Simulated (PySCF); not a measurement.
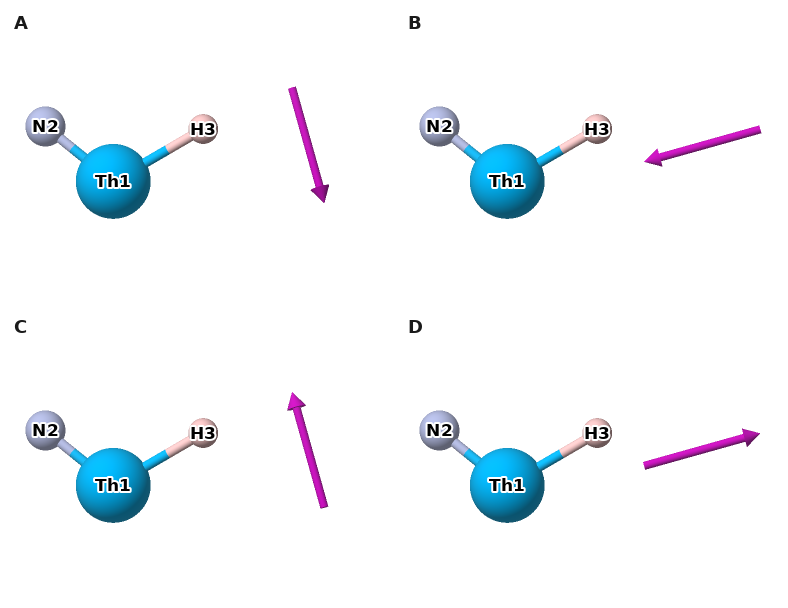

The same molecule four times, each with an arrow. Charge 0, singlet. The geometry was computed by an optimisation with PBE0/RSC97/def2-TZVP with core potentials. Method: RKS-based PBE0, Th Stuttgart RSC 1997 with ECP60, N def2-TZVP, H def2-TZVP; scalar-relativistic core potentials; density fitting (PySCF 2.14.0).

**Which arrow points along the dipole moment, from the negative to the positive end?**

A. The dipole moment is 7.12 D; it points from the side of N2 to the side of Th1 (the outermost atoms at the two ends).

The search tried a few shapes and spins; others may lie lower.

Run time: the PySCF run behind this (3 atoms in its input) took 38 s of wall time on 4 threads (processor not recorded).
